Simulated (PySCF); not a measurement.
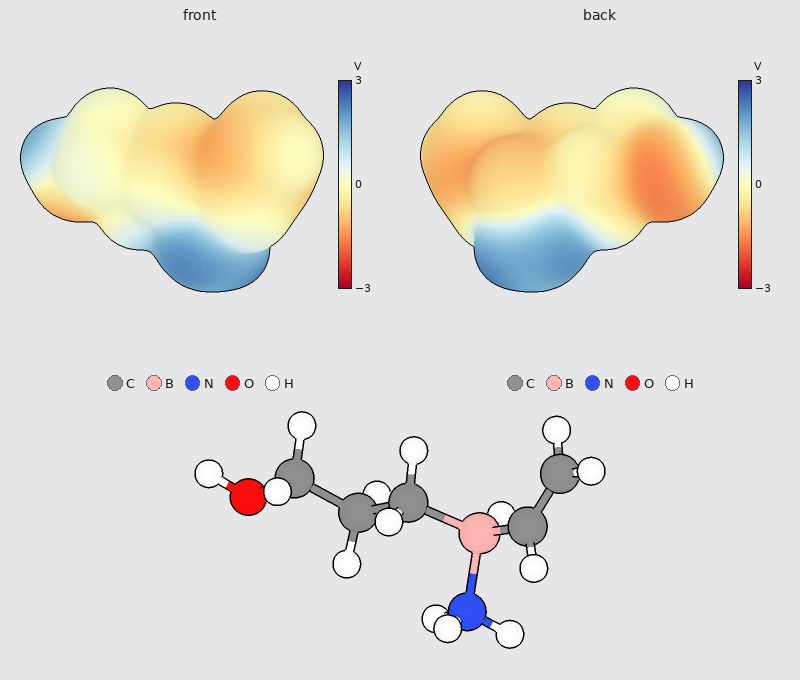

The picture shows: C5H14BNO. The electrostatic potential painted on the density surface at 0.001 e/bohr³, seen from the front and from behind; the colour scale runs from red (negative) to blue (positive). The bare structure is drawn below in the same view.

Geometry: GFN2-xTB.

These are results of PBE0/pcSseg-1, SCF density, gas phase, non-relativistic in PySCF 2.14.0, not measurements.

```yaml
atoms:
  - { symbol: C, position_ang: [2.8358, 1.8463, -0.2201] }
  - { symbol: C, position_ang: [2.4203, 0.6837, 0.2574] }
  - { symbol: B, position_ang: [1.1888, -0.1751, -0.2934] }
  - { symbol: N, position_ang: [1.3512, -1.6656, 0.4026] }
  - { symbol: C, position_ang: [-0.2418, 0.4017, 0.2474] }
  - { symbol: C, position_ang: [-1.4523, -0.4467, -0.1434] }
  - { symbol: C, position_ang: [-2.7718, 0.1924, 0.2764] }
  - { symbol: O, position_ang: [-3.8202, -0.7306, 0.0384] }
  - { symbol: H, position_ang: [2.3566, 2.3003, -1.0728] }
  - { symbol: H, position_ang: [3.6590, 2.4041, 0.2045] }
  - { symbol: H, position_ang: [2.9600, 0.3018, 1.1265] }
  - { symbol: H, position_ang: [1.2070, -0.3660, -1.4685] }
  - { symbol: H, position_ang: [1.3226, -1.5467, 1.4101] }
  - { symbol: H, position_ang: [2.2350, -2.0769, 0.1243] }
  - { symbol: H, position_ang: [0.5777, -2.2484, 0.1009] }
  - { symbol: H, position_ang: [-0.3878, 1.4048, -0.1560] }
  - { symbol: H, position_ang: [-0.2368, 0.5154, 1.3364] }
  - { symbol: H, position_ang: [-1.4137, -1.4320, 0.3303] }
  - { symbol: H, position_ang: [-1.4690, -0.5974, -1.2234] }
  - { symbol: H, position_ang: [-2.7348, 0.4518, 1.3456] }
  - { symbol: H, position_ang: [-2.9369, 1.1174, -0.2930] }
  - { symbol: H, position_ang: [-4.6593, -0.3149, 0.2594] }
```

Q: Where is the surface potential most negative and most positive?

A: The most negative region (about −1.6 V, or −37 kcal/mol for a unit charge) lies over O8, the most positive (about +2.2 V, or +51 kcal/mol for a unit charge) over H13 and H14. O8 is a likely acceptor of a hydrogen bond.

The PBE0/pcSseg-1 NMR shielding run behind this (22 atoms in its input) took 79 s of wall time on one thread of Arm Neoverse N1, with a peak memory of 0.91 GiB. The host was shared, so the time is rough.
